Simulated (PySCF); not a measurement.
# doublet [B2O2]− at 3 levels

We compute a comparison of 3 runs (UB2PLYP/aug-cc-pVDZ, UCAM-B3LYP/aug-cc-pVDZ, UPBE0/aug-cc-pVDZ) of doublet [B2O2]−. 

Program for the calculation: PySCF 2.14.0.

4 further runs of the same task are left out: 4 set aside as unsound or not needed. Runs told in other sessions of the task aren't counted.

### Step 1. The structure to begin with

[B2O2]−: 4 atoms, total charge -1, spin state doublet. As SMILES of the parent species, `O=BB=O`. The coordinates come from a GFN2-xTB relaxation. That shape belongs to the parent species and isn't relaxed for this state.

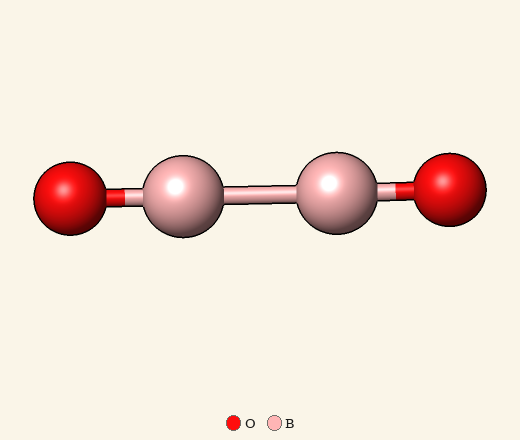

Viewed from a chosen angle; oxygen red, boron pink.

### Step 2. A single-point energy at UB2PLYP/aug-cc-pVDZ (run 1)

File geometry.xyz:

```xyz
4

O     -0.733460     0.451810     1.802120
B     -0.300580     0.189000     0.727450
B      0.295060    -0.182970    -0.731290
O      0.738970    -0.457840    -1.798280
```

File job.py:

```python
from pyscf import gto, dft, mp

molecule = gto.M(
    atom='geometry.xyz',
    charge=-1,
    verbose=4,
    basis='aug-cc-pvdz',
    max_memory=1860,
    spin=1,
)

myscf = dft.UKS(molecule, xc='0.53*HF + 0.47*B88, 0.73*LYP')
myscf.conv_tol = 1e-10
myscf.grids.level = 5
myscf.kernel()
if not myscf.converged:
    myscf = myscf.newton().run(myscf.mo_coeff, myscf.mo_occ)

pt = mp.MP2(myscf, frozen=4).run()
energy = myscf.e_tot + 0.27 * pt.e_corr
print('PT2 part  %.8f' % (0.27 * pt.e_corr))
print('Final energy', energy)
```

On the command line:

```
$ OMP_NUM_THREADS=1 python job.py
```

The program printed:

```text
PySCF version 2.14.0

[INPUT] num. atoms = 4
[INPUT] num. electrons = 27
[INPUT] charge = -1
[INPUT] spin (= nelec alpha-beta = 2S) = 1
[INPUT] symmetry False subgroup None
[INPUT] Mole.unit = angstrom
[INPUT] Symbol           X                Y                Z      unit          X                Y                Z       unit  Magmom
[INPUT]  1 O     -0.733460000000   0.451810000000   1.802120000000 AA   -1.386038523323   0.853797160340   3.405513243601 Bohr   0.0
[INPUT]  2 B     -0.300580000000   0.189000000000   0.727450000000 AA   -0.568013878522   0.357158237543   1.374681269315 Bohr   0.0
[INPUT]  3 B      0.295060000000  -0.182970000000  -0.731290000000 AA    0.557582590314  -0.345763189012  -1.381937817633 Bohr   0.0
[INPUT]  4 O      0.738970000000  -0.457840000000  -1.798280000000 AA    1.396450914270  -0.865192208871  -3.398256695283 Bohr   0.0

nuclear repulsion = 67.3679120943379
number of shells = 32
number of NR pGTOs = 140
number of NR cGTOs = 92
basis = aug-cc-pvdz
ecp = {}

[... 34 lines left out ...]
[... the frontier-level lines of each cycle are left out ...]
[... 3 lines left out ...]
[... 62 lines left out ...]
converged SCF energy = -199.91762442776  <S^2> = 0.75485339  2S+1 = 2.0048475
[... 1 line left out ...]
******** <class 'pyscf.mp.ump2.UMP2'> ********
nocc = (np.int64(10), np.int64(9)), nmo = (88, 88)
frozen orbitals 4
E(UMP2) = -200.589359962156  E_corr = -0.671735534396155
E(SCS-UMP2) = -200.562391691578  E_corr = -0.644767263818282
E_corr(same-spin) = -0.186133127835119
E_corr(oppo-spin) = -0.485602406561035
PT2 part  -0.18136859
Final energy -200.09899302204653
```

Wall time 13 s (1 thread of AMD EPYC 9R45 (Zen 5), shared host); peak memory 0.47 GiB.

### Step 3. The energy at UCAM-B3LYP/aug-cc-pVDZ (run 2)

File run.py:

```python
from pyscf import gto, dft

mol = gto.Mole()
mol.atom = 'O -0.733460 0.451810 1.802120; B -0.300580 0.189000 0.727450; B 0.295060 -0.182970 -0.731290; O 0.738970 -0.457840 -1.798280'
mol.spin = 1
mol.verbose = 3
mol.charge = -1
mol.basis = 'aug-cc-pvdz'
mol.max_memory = 1860
mol.build()

mf = dft.UKS(mol, xc='cam-b3lyp')
mf.grids.level = 5
mf.conv_tol = 1e-10
mf.kernel()
if not mf.converged:
    mf = mf.newton().run(mf.mo_coeff, mf.mo_occ)

e_tot = mf.e_tot
print(f'total energy: {e_tot:.8f} hartree')
```

On the command line:

```
$ OMP_NUM_THREADS=1 python run.py
```

The program printed:

```text
WARN: HOMO -0.095353576773017 >= LUMO -0.0953535767730174

converged SCF energy = -200.189844223594  <S^2> = 0.75306285  2S+1 = 2.0030605
total energy: -200.18984422 hartree
```

It took 17 s on 1 thread of AMD EPYC 9R45 (Zen 5), shared host; peak memory 0.47 GiB.

### Step 4. The energy at UPBE0/aug-cc-pVDZ (run 3)

File run.py:

```python
from pyscf import gto, dft

system = gto.M(
    atom='''
O   -0.733460   0.451810   1.802120
B   -0.300580   0.189000   0.727450
B    0.295060  -0.182970  -0.731290
O    0.738970  -0.457840  -1.798280
''',
    charge=-1,
    max_memory=1860,
    spin=1,
    basis='aug-cc-pvdz',
    verbose=4,
)

mf = dft.UKS(system, xc='pbe0')
mf.conv_tol = 1e-10
mf.grids.level = 5
mf.kernel()
if not mf.converged:
    mf = mf.newton().run(mf.mo_coeff, mf.mo_occ)

energy = mf.e_tot
print('E = %.10f Eh' % energy)
```

On the command line:

```
$ OMP_NUM_THREADS=1 python run.py
```

The program printed:

```text
PySCF version 2.14.0

[INPUT] num. atoms = 4
[INPUT] num. electrons = 27
[INPUT] charge = -1
[INPUT] spin (= nelec alpha-beta = 2S) = 1
[INPUT] symmetry False subgroup None
[INPUT] Mole.unit = angstrom
[INPUT] Symbol           X                Y                Z      unit          X                Y                Z       unit  Magmom
[INPUT]  1 O     -0.733460000000   0.451810000000   1.802120000000 AA   -1.386038523323   0.853797160340   3.405513243601 Bohr   0.0
[INPUT]  2 B     -0.300580000000   0.189000000000   0.727450000000 AA   -0.568013878522   0.357158237543   1.374681269315 Bohr   0.0
[INPUT]  3 B      0.295060000000  -0.182970000000  -0.731290000000 AA    0.557582590314  -0.345763189012  -1.381937817633 Bohr   0.0
[INPUT]  4 O      0.738970000000  -0.457840000000  -1.798280000000 AA    1.396450914270  -0.865192208871  -3.398256695283 Bohr   0.0

nuclear repulsion = 67.3679120943379
number of shells = 32
number of NR pGTOs = 140
number of NR cGTOs = 92
basis = aug-cc-pvdz
ecp = {}

[... 31 lines left out ...]
[... the frontier-level lines of each cycle are left out ...]
[... 56 lines left out ...]
converged SCF energy = -200.036173285437  <S^2> = 0.75230023  2S+1 = 2.0022989
E = -200.0361732854 Eh
```

It took 11 s on 1 thread of AMD EPYC 9R45 (Zen 5), shared host; peak memory 0.47 GiB.

### Step 5. The series

```
run                   level  frozen core orbitals  energy (Eh)  HOMO energy (eV)  LUMO energy (eV)   ⟨S²⟩  wall time
  1     UB2PLYP/aug-cc-pVDZ                     4  -200.098993              1.00              3.47  0.755       13 s
  2  UCAM-B3LYP/aug-cc-pVDZ                     –  -200.189844              0.68              3.46  0.753       17 s
  3       UPBE0/aug-cc-pVDZ                     –  -200.036173              1.63              3.26  0.752       11 s
```

### Step 6. Outcome

| quantity | value |
| --- | --- |
| run 3: total energy | -200.03617 Eh |
| run 3: HOMO energy (highest over α and β) | 1.63 eV |
| run 3: LUMO energy (lowest over α and β) | 3.26 eV |
| run 3: ⟨S²⟩ | 0.752 |

Totals of different functionals can't be ranked against each other. In all runs the HOMO lies above zero, from self-interaction, a short basis or an electron that isn't bound. All runs together took 41 s, the longest 17 s.
